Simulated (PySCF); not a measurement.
**CHCl3 (SMILES ClC(Cl)Cl) at 6 levels**

Wanted: a comparison of 6 runs (HF/STO-3G, B3LYP/6-31G*, B3LYP/6-311+G**, BHLYP/6-311+G**, M06-L/6-311+G**, wB97M-V/6-311+G**) of CHCl3. Input form: a Python script.

Program for the calculation: PySCF 2.14.0.

1 further run of the same task is left out (set aside as unsound or not needed).

## (1) The molecule

CHCl3: 5 atoms, total charge 0, spin state singlet. As SMILES, `ClC(Cl)Cl`. The C2–Cl4 distance was set to 3.166 Å, away from the relaxed value. At this shape a bond of the SMILES string is far longer than usual.

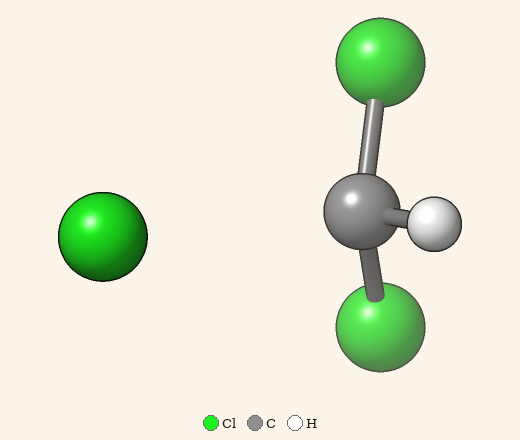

Viewed from a chosen angle; chlorine green, carbon grey, hydrogen white.

## (2) The energy at HF/STO-3G (run 1)

mol.xyz

```xyz
5
CHCl3
Cl     0.314615     0.668174     2.510890
C      1.036195     0.361884     0.936200
Cl     2.219955    -0.936486     1.022080
Cl    -1.182490    -0.256800    -1.236530
H      1.556095     1.263124     0.630020
```

input.py

```python
from pyscf import gto

system = gto.Mole()
system.atom = 'mol.xyz'
system.max_memory = 1860
system.verbose = 4
system.charge = 0
system.basis = 'sto-3g'
system.build()

myscf = system.RHF()
myscf.conv_tol = 1e-10
myscf.kernel()
if not myscf.converged:
    myscf = myscf.newton().run(myscf.mo_coeff, myscf.mo_occ)

energy = myscf.e_tot
print('E = %.10f Eh' % energy)
```

On the command line:

```bash
$ OMP_NUM_THREADS=1 python input.py
```

Output:

```text
PySCF version 2.14.0

[... 40 lines left out ...]
WARN: HOMO -0.137155360813618 == LUMO -0.136519400011265
[... 26 lines left out ...]
converged SCF energy = -1401.47428696675
E = -1401.4742869668 Eh
```

It took 0.85 s on 1 thread of Arm Neoverse V1, shared host; peak memory 0.12 GiB.

## (3) A single-point energy at B3LYP/6-31G(d) (spherical functions) (run 2)

run.py

```python
from pyscf import gto, dft

mol = gto.M(
    atom='''
Cl       0.314615       0.668174       2.510890
C        1.036195       0.361884       0.936200
Cl       2.219955      -0.936486       1.022080
Cl      -1.182490      -0.256800      -1.236530
H        1.556095       1.263124       0.630020
''',
    verbose=3,
    basis='6-31g*',
    max_memory=1860,
    spin=0,
)

myscf = dft.RKS(mol, xc='b3lyp')
myscf.conv_tol = 1e-10
myscf.grids.level = 5
myscf.kernel()
if not myscf.converged:
    myscf = myscf.newton().run(myscf.mo_coeff, myscf.mo_occ)

etot = myscf.e_tot
print('E(%s) = %.9f' % ('B3LYP', etot))
```

On the command line:

```bash
$ OMP_NUM_THREADS=1 python run.py
```

Output:

```text
converged SCF energy = -1419.15502272451
E(B3LYP) = -1419.155022725
```

Run time: 17 s. Hardware: 1 thread of Arm Neoverse V1, shared host; peak memory 0.37 GiB.

Runs 3 to 5 aren't shown in full; the table further down has their settings and results.

## (4) A single-point energy at wB97M-V/6-311+G(d,p) (run 6)

input.py

```python
from pyscf import gto, dft

mol = gto.M(
    atom='''
Cl       0.314615       0.668174       2.510890
C        1.036195       0.361884       0.936200
Cl       2.219955      -0.936486       1.022080
Cl      -1.182490      -0.256800      -1.236530
H        1.556095       1.263124       0.630020
''',
    max_memory=1860,
    charge=0,
    basis='6-311+g**',
    verbose=4,
)

mf = dft.RKS(mol, xc='wb97m-v')
mf.nlcgrids.level = 1
mf.conv_tol = 1e-10
mf.grids.level = 5
mf.kernel()
if not mf.converged:
    mf = mf.newton().run(mf.mo_coeff, mf.mo_occ)

etot = mf.e_tot
print('Final energy', etot)
```

On the command line:

```bash
$ OMP_NUM_THREADS=1 python input.py
```

Output:

```text
PySCF version 2.14.0

[... 64 lines left out ...]
WARN: HOMO -0.198524799274951 == LUMO -0.197861185381821
[... 32 lines left out ...]
converged SCF energy = -1419.11614935934
Final energy -1419.1161493593427
```

Wall time 2.2 min (1 thread of Arm Neoverse V1, shared host); peak memory 0.71 GiB.

## (5) The series

```
run                               level  integration grid  nlc grid   energy (Eh)  dipole moment (D)  HOMO energy (eV)  LUMO energy (eV)  wall time
  1                           HF/STO-3G                 –         –  -1401.474287               4.49             -7.53             -1.33     0.85 s
  2  B3LYP/6-31G* (spherical functions)                 5         –  -1419.155023               5.47             -7.44             -5.68       17 s
  3                     B3LYP/6-311+G**                 5         –  -1419.268956               5.65             -7.67             -5.90       27 s
  4                     BHLYP/6-311+G**                 5         –  -1419.167905               6.12             -8.94             -5.11       32 s
  5                     M06-L/6-311+G**                 5         –  -1419.197399               5.80             -6.71             -6.33       64 s
  6                   wB97M-V/6-311+G**                 5         1  -1419.116149               6.21             -9.94             -4.05    2.2 min
```

## (6) Outcome

```
            quantity           value
 run 6: total energy  -1419.11615 Eh
run 6: dipole moment          6.21 D
  run 6: HOMO energy        -9.94 eV
  run 6: LUMO energy        -4.05 eV
run 6: HOMO–LUMO gap         5.89 eV
```

What this shows: The dipole moment (its size) runs from 4.49 D (HF/STO-3G) to 6.21 D (wB97M-V/6-311+G**). The two ends differ in method and basis. The HOMO–LUMO gap runs from 0.38 eV (M06-L/6-311+G**) to 6.20 eV (HF/STO-3G). Totals of different functionals can't be ranked against each other. In run 1 the basis is minimal, so the values are rough. In runs 1, 2, 3, 4, 5, 6 a closed-shell determinant meets a far-stretched bond, which it describes badly. All runs together took 4.6 min, the longest 2.2 min.
